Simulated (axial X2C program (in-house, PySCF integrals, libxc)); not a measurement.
# Relativistic diatomic calculation for AtRh

- system: AtRh, single determinant with Ω = 4 (not the lowest found).
- method: PBE0, two-component X2C with atomic mean-field Coulomb and Gaunt terms, At dyall-v3z, Rh dyall-v3z (cores contracted) (axial X2C program (in-house, PySCF integrals, libxc))

**Input**
```
{"zs": [85, 45], "q": 0, "bas": ["dyall-v3z", "dyall-v3z"], "levels": ["PBE0", "HF", "r2SCAN", "M06"], "cc": false, "r0": 2.72, "npts": 10, "nst": 2, "ntry": 6}
```

The line is the task of a batch: nuclear charges, charge, bases, the levels to run, a first guess of the distance and further settings. This report covers PBE0 with spin-orbit coupling. The log is that of the reference distance 2.669 Å.

Hardware: 1 thread of Arm Neoverse N1, 54 GiB of memory available, shared host.

The run was one of a batch that the task file lists, launched with:
```bash
python <driver script> task.json out
```

**Output**
```
two-component X2C + atomic mean field  PBE0
basis functions 266  fitting functions 1477  grid points 5802
iter        total energy     max residual
   1     -27664.396738660     9.46e+00
   2     -27666.166083125     1.34e-02
   3     -27666.160324058     2.12e-02
   4     -27666.170192646     4.98e-03
   5     -27666.170933758     2.54e-03
   6     -27666.171113314     1.32e-04
   7     -27666.171113809     1.13e-04
   8     -27666.171114283     1.22e-05
   9     -27666.171114307     7.29e-06
  10     -27666.171114317     4.73e-06
  11     -27666.171114319     2.03e-06
  12     -27666.171114320     5.55e-07
converged
one-electron -39315.17493584  Coulomb 11476.79365272  exact exchange -138.06572154  xc functional -422.70480644  nuclear repulsion 758.37498380  atomic mean-field constant -25.39428702
```

**The points of the curve**

| R (Å) | E (hartree) | dipole (D; origin at the first atom, positive when the second is positive) | highest filled (eV) | lowest empty (eV) |
| --- | --- | --- | --- | --- |
| 2.509 | −27666.171037 | 2.49 | −5.97 | −3.19 |
| 2.589 | −27666.172108 | 2.74 | −6.01 | −3.22 |
| 2.669 | −27666.171114 | 2.99 | −6.02 | −3.26 |
| 2.762 | −27666.168153 | 3.28 | −6.00 | −3.30 |
| 2.856 | −27666.163927 | 3.56 | −5.96 | −3.35 |

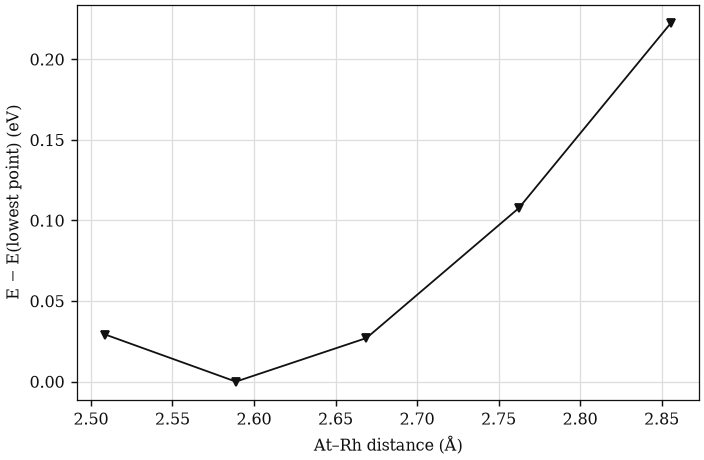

Figure 1. Energy at 5 bond lengths, for one set of occupations held fixed; the line joins the points. The lowest point is at 2.59 Å; the points are too few or too rough near it for spectroscopic constants. The lowest point lies 1.98 eV below At + Rh.

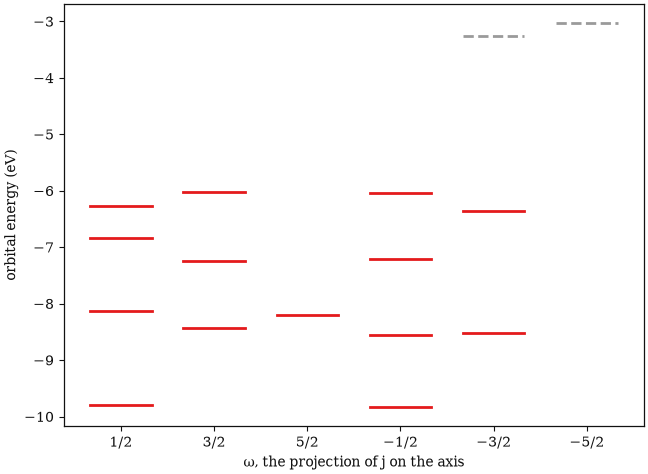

Figure 2. Orbital energies near the frontier at 2.67 Å, filled (solid) and empty (dashed). The highest filled spinor (3/2; 81 % At p, 11 % Rh d) lies at −6.02 eV, the lowest empty one (−3/2; 71 % Rh d, 24 % At p) at −3.26 eV.

**Results in brief**

- outcome: converged
- wall time: 22 s

**Notes**

Limits: 5 of the 10 points asked for were kept.
